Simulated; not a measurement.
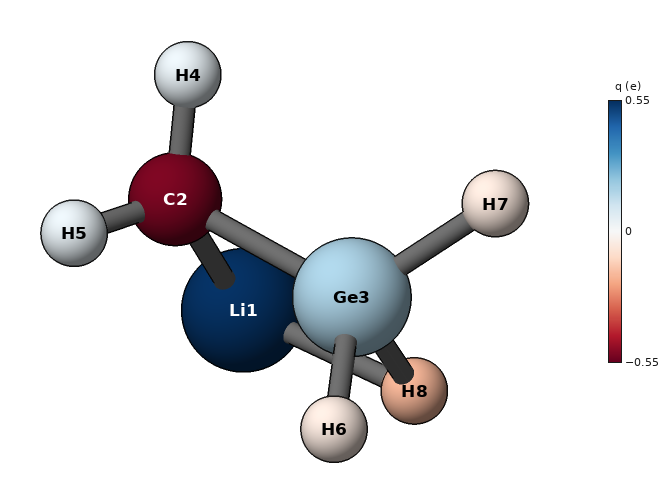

Atoms are coloured by their Mulliken charges. The computed structure is the end point of a PBE-D4/def2-SVP optimisation. No frequency run is at hand to confirm it as a minimum. Level of theory: RKS PBE-D4/def2-SVP.

Give the Mulliken charges atom by atom.

```tsv
atom	value (e)
Li1	0.54
C2	−0.52
Ge3	0.18
H4	0.05
H5	0.05
H6	−0.06
H7	−0.06
H8	−0.18
```

Mulliken values depend strongly on the basis set and can even reverse the polarity of a bond.

A run of the calculation behind this (8 atoms in its input) needed 23 s (wall time) on 2 threads of Intel Xeon Platinum 8488C. The host was shared with other jobs. The program was a development build.
